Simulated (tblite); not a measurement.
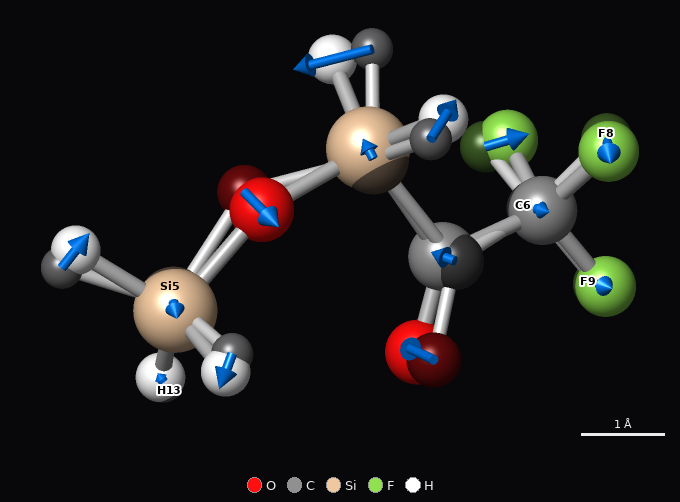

A relaxation of C$_{2}$H$_{5}$F$_{3}$O$_{2}$Si$_{2}$. The starting structure is drawn faded, the final one solid; blue arrows show the displacements, 2 times their true length. The two geometries are superimposed by the best rigid fit.

A ball-and-stick model, seen from a free direction.

Method: GFN2-xTB geometry optimisation, gas phase (tblite 0.8.0). 

Q: What did the optimiser do to the structure, and how much energy did it gain?

A: After 95 geometry steps the energy has fallen by 10.7 kcal/mol. The largest move after the best rigid fit is that of an H atom, 0.54 Å. By element the largest moves are H 0.54 Å, O 0.42 Å, F 0.28 Å, C 0.18 Å, Si 0.14 Å. Near-neighbour distances that change, for instance: O–Si 1.643 → 1.597 Å, C–C 1.499 → 1.544 Å, C–Si 1.883 → 1.925 Å, H–Si 1.494 → 1.459 Å. Among the angles between lasting bonds that change: Si–O–Si 138.6° → 159.2°, H–Si–H 105.1° → 117.0°, C–Si–O 116.3° → 105.9°. Among other motions, groups turn about O–Si by about 35°, O–Si by about 30°, C–Si by about 30°.

The GFN2-xTB geometry optimisation behind this (14 atoms in its input) needed 1.2 s (wall time) on one thread of Arm Neoverse N1, with a peak memory of 0.18 GiB. The host was shared with other jobs, which can slow a run.
